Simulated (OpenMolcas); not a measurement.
Cf⁴⁺: multiconfigurational calculation (part 2 of 2)

The same run, continued: Cf⁴⁺. Method: state-averaged CASSCF, active space 8 electrons in the shell 5f, basis ANO-DK3-FREE, DKH3 scalar Hamiltonian, spin-orbit coupling by RASSI with atomic mean-field integrals (OpenMolcas).

Output (extracts), continued:
```
--- RASSCF ---
Wave function specifications:
      -----------------------------

      Number of closed shell electrons          86
      Number of electrons in active shells       8
      Max number of holes in RAS1 space          0
      Max nr of electrons in RAS3 space          0
      Number of inactive orbitals               43
      Number of active orbitals                  7
      Number of secondary orbitals              69
      Spin quantum number                      1.0
      State symmetry                             1
Orbital specifications:
      -----------------------

      Symmetry species                           1   2
                                                ag  au
      Frozen orbitals                            0   0
      Inactive orbitals                         21  22
      Active orbitals                            0   7
      RAS1 orbitals                              0   0
      RAS2 orbitals                              0   7
      RAS3 orbitals                              0   0
      Secondary orbitals                        26  43
      Deleted orbitals                           0   0
      Number of basis functions                 47  72
      Number of CSFs                           588
      Number of root(s) required               272
      Iter CI   SX   CI       RASSCF       Energy    max ROT     max BLB   max BLB  Level Ln srch  Step   QN
          iter iter root      energy       change     param      element    value   shift minimum  type update
 Nr of preliminary CI iterations:   1
        1   1    0    0-32929.69519703    0.00E+00   0.00E+00   25  46 2  2.97E-03*  0.00   0.00    SX    NO
      Natural orbitals and occupation numbers for root  1
      sym 2:   1.145939   1.137721   1.142857   1.137721   1.145939   1.146966   1.142857
      Natural orbitals and occupation numbers for root  2
      sym 2:   1.146966   1.137721   1.145939   1.142857   1.145939   1.137721   1.142857
      Natural orbitals and occupation numbers for root  3
      sym 2:   1.137721   1.146966   1.142857   1.145939   1.137721   1.145939   1.142857
::    RASSCF root number  1 Total energy: -32929.73298606
::    RASSCF root number  2 Total energy: -32929.73298606
::    RASSCF root number  3 Total energy: -32929.73298606
::    RASSCF root number  4 Total energy: -32929.73117849
::    RASSCF root number  5 Total energy: -32929.73117849
::    RASSCF root number  6 Total energy: -32929.73117849
::    RASSCF root number  7 Total energy: -32929.73117849
::    RASSCF root number  8 Total energy: -32929.73117849
::    RASSCF root number  9 Total energy: -32929.73117849
::    RASSCF root number 10 Total energy: -32929.73117849
::    RASSCF root number 11 Total energy: -32929.73117849
::    RASSCF root number 12 Total energy: -32929.73117849
::    RASSCF root number 13 Total energy: -32929.73117849
::    RASSCF root number 14 Total energy: -32929.73117849
::    RASSCF root number 15 Total energy: -32929.73117849
::    RASSCF root number 16 Total energy: -32929.73117849
::    RASSCF root number 17 Total energy: -32929.73117849
::    RASSCF root number 18 Total energy: -32929.73117849
::    RASSCF root number 19 Total energy: -32929.73117849
::    RASSCF root number 20 Total energy: -32929.73117849
::    RASSCF root number 21 Total energy: -32929.73117849
::    RASSCF root number 22 Total energy: -32929.73117849
::    RASSCF root number 23 Total energy: -32929.73117849
::    RASSCF root number 24 Total energy: -32929.73117849
::    RASSCF root number 25 Total energy: -32929.73117849
::    RASSCF root number 26 Total energy: -32929.73117849
::    RASSCF root number 27 Total energy: -32929.72702026
::    RASSCF root number 28 Total energy: -32929.72702026
::    RASSCF root number 29 Total energy: -32929.72702026
::    RASSCF root number 30 Total energy: -32929.72702026
--- RASSCF ---
Wave function specifications:
      -----------------------------

      Number of closed shell electrons          86
      Number of electrons in active shells       8
      Max number of holes in RAS1 space          0
      Max nr of electrons in RAS3 space          0
      Number of inactive orbitals               43
      Number of active orbitals                  7
      Number of secondary orbitals              69
      Spin quantum number                      0.0
      State symmetry                             1
Orbital specifications:
      -----------------------

      Symmetry species                           1   2
                                                ag  au
      Frozen orbitals                            0   0
      Inactive orbitals                         21  22
      Active orbitals                            0   7
      RAS1 orbitals                              0   0
      RAS2 orbitals                              0   7
      RAS3 orbitals                              0   0
      Secondary orbitals                        26  43
      Deleted orbitals                           0   0
      Number of basis functions                 47  72
      Number of CSFs                           490
      Number of root(s) required               272
      Iter CI   SX   CI       RASSCF       Energy    max ROT     max BLB   max BLB  Level Ln srch  Step   QN
          iter iter root      energy       change     param      element    value   shift minimum  type update
 Nr of preliminary CI iterations:   1
        1   1    0    0-32929.63647303    0.00E+00   0.00E+00   25  46 2  7.34E-03*  0.00   0.00    SX    NO
      Natural orbitals and occupation numbers for root  1
      sym 2:   1.142857   1.142857   1.142857   1.142857   1.142857   1.142857   1.142857
      Natural orbitals and occupation numbers for root  2
      sym 2:   0.967513   1.711952   1.030472   1.424682   0.986303   1.069284   0.809794
      Natural orbitals and occupation numbers for root  3
      sym 2:   1.224049   1.273846   0.895336   1.606685   0.979991   0.951438   1.068655
::    RASSCF root number  1 Total energy: -32929.69692355
::    RASSCF root number  2 Total energy: -32929.69601915
::    RASSCF root number  3 Total energy: -32929.69601915
::    RASSCF root number  4 Total energy: -32929.69601915
::    RASSCF root number  5 Total energy: -32929.69601915
::    RASSCF root number  6 Total energy: -32929.69601915
::    RASSCF root number  7 Total energy: -32929.69601915
::    RASSCF root number  8 Total energy: -32929.69601915
::    RASSCF root number  9 Total energy: -32929.69601915
::    RASSCF root number 10 Total energy: -32929.69601915
::    RASSCF root number 11 Total energy: -32929.69601915
::    RASSCF root number 12 Total energy: -32929.69601915
::    RASSCF root number 13 Total energy: -32929.69601915
::    RASSCF root number 14 Total energy: -32929.69601915
::    RASSCF root number 15 Total energy: -32929.69601915
::    RASSCF root number 16 Total energy: -32929.69601915
::    RASSCF root number 17 Total energy: -32929.69601915
::    RASSCF root number 18 Total energy: -32929.69601915
::    RASSCF root number 19 Total energy: -32929.69601915
::    RASSCF root number 20 Total energy: -32929.69601915
::    RASSCF root number 21 Total energy: -32929.69601915
::    RASSCF root number 22 Total energy: -32929.69601915
::    RASSCF root number 23 Total energy: -32929.69601915
::    RASSCF root number 24 Total energy: -32929.69601915
::    RASSCF root number 25 Total energy: -32929.69601915
::    RASSCF root number 26 Total energy: -32929.69601915
::    RASSCF root number 27 Total energy: -32929.68972879
::    RASSCF root number 28 Total energy: -32929.68972879
::    RASSCF root number 29 Total energy: -32929.68972879
::    RASSCF root number 30 Total energy: -32929.68972879
--- RASSI ---
SPIN-FREE ENERGIES:
  (Shifted by EMIN (a.u.) =     -32929.9112875506)

 SF State       Relative EMIN(au)   Rel lowest level(eV)    D:o, cm**(-1)      L_eff

     1             0.0000000000        0.0000000000              0.0000         3.0
     2             0.0000000000        0.0000000000              0.0000         3.0
     3             0.0000000000        0.0000000000              0.0000         3.0
     4             0.0000000000        0.0000000000              0.0000         3.0
     5             0.0000000000        0.0000000000              0.0000         3.0
     6             0.0000000000        0.0000000000              0.0000         3.0
     7             0.0000000000        0.0000000000              0.0000         3.0
     8             0.0973681264        2.6495216963          21369.8337         2.0
     9             0.0973681264        2.6495216963          21369.8337         2.0
    10             0.0973681264        2.6495216963          21369.8337         2.0
    11             0.0973681264        2.6495216963          21369.8337         2.0
    12             0.0973681264        2.6495216963          21369.8337         2.0
    13             0.1090189549        2.9665568891          23926.8949         8.0
    14             0.1090189549        2.9665568891          23926.8949         8.0
    15             0.1090189549        2.9665568891          23926.8949         8.0
    16             0.1090189549        2.9665568891          23926.8949         8.0
    17             0.1090189549        2.9665568891          23926.8949         8.0
    18             0.1090189549        2.9665568891          23926.8949         8.0
    19             0.1090189549        2.9665568891          23926.8949         8.0
    20             0.1090189549        2.9665568891          23926.8949         8.0
    21             0.1090189549        2.9665568891          23926.8949         8.0
    22             0.1090189549        2.9665568891          23926.8949         8.0
    23             0.1090189549        2.9665568891          23926.8949         8.0
    24             0.1090189549        2.9665568891          23926.8949         8.0
    25             0.1090189549        2.9665568891          23926.8949         8.0
    26             0.1090189549        2.9665568891          23926.8949         8.0
    27             0.1090189549        2.9665568891          23926.8949         8.0
    28             0.1090189549        2.9665568891          23926.8949         8.0
    29             0.1090189549        2.9665568891          23926.8949         8.0
    30             0.1146357324        3.1193971930          25159.6351         4.0
    31             0.1146357324        3.1193971930          25159.6351         4.0
    32             0.1146357324        3.1193971930          25159.6351         4.0
    33             0.1146357324        3.1193971930          25159.6351         4.0
    34             0.1146357324        3.1193971930          25159.6351         4.0
    35             0.1146357324        3.1193971930          25159.6351         4.0
    36             0.1146357324        3.1193971930          25159.6351         4.0
    37             0.1146357324        3.1193971930          25159.6351         4.0
    38             0.1146357324        3.1193971930          25159.6351         4.0
    39             0.1304280388        3.5491277401          28625.6457         5.0
    40             0.1304280388        3.5491277401          28625.6457         5.0
Eigenvalues of complex Hamiltonian:
   -----------------------------------
  (Shifted by EMIN (a.u.) =     -32929.9112875506)

 SO State       Relative EMIN(au)   Rel lowest level(eV)    D:o, cm**(-1)     J-value

     1            -0.0582518008        0.0000000013              0.0000         4.3
     2            -0.0582518008        0.0000000014              0.0000         3.1
     3            -0.0582518008        0.0000000004              0.0000         5.3
     4            -0.0582518008        0.0000000011              0.0000         4.6
     5            -0.0582518008        0.0000000011              0.0000         4.5
     6            -0.0582518008        0.0000000008              0.0000         4.9
     7            -0.0582518008        0.0000000015              0.0000         4.4
     8            -0.0582518008        0.0000000008              0.0000         4.9
     9            -0.0582518008        0.0000000013              0.0000         4.0
    10            -0.0582518008        0.0000000014              0.0000         5.1
    11            -0.0582518008        0.0000000004              0.0000         5.3
    12            -0.0582518008        0.0000000000              0.0000         5.8
    13            -0.0582518008        0.0000000000              0.0000         5.8
    14            -0.0316573254        0.7236725441           5836.8127         4.0
    15            -0.0316573254        0.7236725441           5836.8127         4.5
    16            -0.0316573254        0.7236725441           5836.8127         3.0
    17            -0.0316573254        0.7236725441           5836.8127         3.4
    18            -0.0316573254        0.7236725441           5836.8127         4.3
    19            -0.0316573254        0.7236725441           5836.8127         4.1
    20            -0.0316573254        0.7236725441           5836.8127         4.0
    21            -0.0316573254        0.7236725441           5836.8127         4.0
    22            -0.0316573254        0.7236725441           5836.8127         4.5
    23            -0.0316573254        0.7236725441           5836.8127         3.8
    24            -0.0316573254        0.7236725441           5836.8127         4.2
    25            -0.0284374132        0.8112908167           6543.5017         3.6
    26            -0.0284374132        0.8112908168           6543.5017         3.0
    27            -0.0284374132        0.8112908168           6543.5017         2.8
    28            -0.0284374132        0.8112908169           6543.5017         2.6
    29            -0.0284374132        0.8112908167           6543.5017         3.4
    30            -0.0284374132        0.8112908169           6543.5017         2.6
    31            -0.0284374132        0.8112908167           6543.5017         3.2
    32            -0.0284374132        0.8112908168           6543.5017         3.7
    33            -0.0284374132        0.8112908167           6543.5017         3.6
    34            -0.0146675586        1.1859876506           9565.6355         2.3
    35            -0.0146675586        1.1859876506           9565.6355         2.4
    36            -0.0146675586        1.1859876508           9565.6355         2.8
    37            -0.0146675586        1.1859876505           9565.6355         2.0
    38            -0.0146675586        1.1859876508           9565.6355         2.7
    39            -0.0146675586        1.1859876505           9565.6355         2.6
    40            -0.0146675586        1.1859876506           9565.6355         1.5
    41            -0.0094027732        1.3292497584          10721.1223         1.8
Weights of the five most important spin-orbit-free states for each spin-orbit state.

 SO State  Total energy (au)           Spin-free states, spin, and weights
 -------------------------------------------------------------------------------------------------------
    1        -0.058252       5 3.0  0.1946    7 3.0  0.1939    6 3.0  0.1891    4 3.0  0.1843   34 2.0  0.0329
    2        -0.058252       6 3.0  0.3354    7 3.0  0.3049   36 2.0  0.0679    5 3.0  0.0567    4 3.0  0.0500
    3        -0.058252       2 3.0  0.1999    3 3.0  0.1991    1 3.0  0.1981    4 3.0  0.1910   33 2.0  0.0516
    4        -0.058252       3 3.0  0.1640    6 3.0  0.1632    5 3.0  0.1627    4 3.0  0.1607    7 3.0  0.0728
    5        -0.058252       6 3.0  0.1681    4 3.0  0.1661    5 3.0  0.1596    3 3.0  0.1568    7 3.0  0.0733
    6        -0.058252       3 3.0  0.2142    4 3.0  0.2131    5 3.0  0.0963    6 3.0  0.0909    1 3.0  0.0908
    7        -0.058252       7 3.0  0.3390    5 3.0  0.2163    6 3.0  0.1644   38 2.0  0.0590   37 2.0  0.0465
    8        -0.058252       3 3.0  0.2166    4 3.0  0.2105    5 3.0  0.0954    6 3.0  0.0917    2 3.0  0.0917
    9        -0.058252       6 3.0  0.2271    7 3.0  0.1960    3 3.0  0.1793    5 3.0  0.1508   36 2.0  0.0415
   10        -0.058252       5 3.0  0.3318    7 3.0  0.2970   37 2.0  0.0587    3 3.0  0.0580    4 3.0  0.0556
   11        -0.058252       2 3.0  0.1993    1 3.0  0.1989    3 3.0  0.1988    4 3.0  0.1908   33 2.0  0.0511
   12        -0.058252       1 3.0  0.3976    2 3.0  0.3969   31 2.0  0.0781   30 2.0  0.0778   85 2.0  0.0108
```

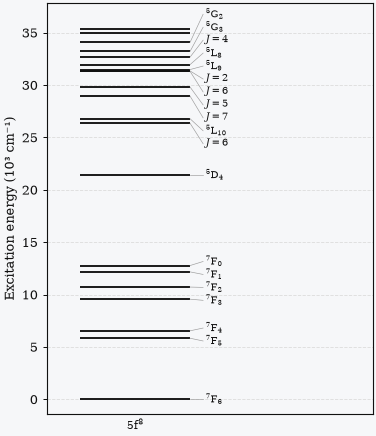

Figure 1. Level diagram of Cf V (Cf⁴⁺). The lowest level is 5f⁸ ⁷F₆. The first excited level, 5f⁸ ⁷F₅, lies at 5,840 cm⁻¹. The ground term spreads over 12,800 cm⁻¹ in the order J = 6, 5, 4, 3, 2, 1, 0, an inverted multiplet. All levels drawn have even parity, so no electric dipole line joins them. The leading LS term holds 62 % of a level on average, 80 % of the ground level. The ground level has g = 1.463. Spin-orbit coupling puts the ground level 12,800 cm⁻¹ below the lowest spin-free term.

| Configuration | Level | E (cm⁻¹) |
| --- | --- | --- |
| 5f⁸ | ⁷F₆ | 0 |
| 5f⁸ | ⁷F₅ | 5,837 |
| 5f⁸ | ⁷F₄ | 6,544 |
| 5f⁸ | ⁷F₃ | 9,566 |
| 5f⁸ | ⁷F₂ | 10,720 |
| 5f⁸ | ⁷F₁ | 12,170 |
| 5f⁸ | ⁷F₀ | 12,770 |
| 5f⁸ | ⁵D₄ | 21,410 |
| 5f⁸ | J = 6 (even, mixed) | 26,360 |
| 5f⁸ | ⁵L₁₀ | 26,790 |
| 5f⁸ | J = 7 (even, mixed) | 28,950 |
| 5f⁸ | J = 5 (even, mixed) | 29,820 |
| 5f⁸ | J = 6 (even, mixed) | 31,320 |
| 5f⁸ | J = 2 (even, mixed) | 31,360 |
| 5f⁸ | ⁵L₉ | 31,490 |
| 5f⁸ | ⁵L₈ | 31,960 |
| 5f⁸ | J = 4 (even, mixed) | 32,680 |
| 5f⁸ | ⁵G₃ | 33,220 |

Key numbers:

| quantity | value |
| --- | --- |
| outcome | converged |
| lowest level | 5f⁸ ⁷F₆ |
| first excited level | 5f⁸ ⁷F₅, 5,837 cm⁻¹ |
| energy of the lowest spin-free term | −32929.91129 hartree |
| energy of the lowest spin-orbit level | −32929.96954 hartree |
| largest spread among components of a term | 0.0 cm⁻¹ |
| hardware | 1 CPU thread, shared host |
| wall time | 4.7 min |

Remarks:

Without dynamic correlation the splittings between terms come out too large, often by 20 to 50 %. Limits: only configurations of the active space are included; spin-free states above about 49,000 cm⁻¹ are left out of the spin-orbit step.
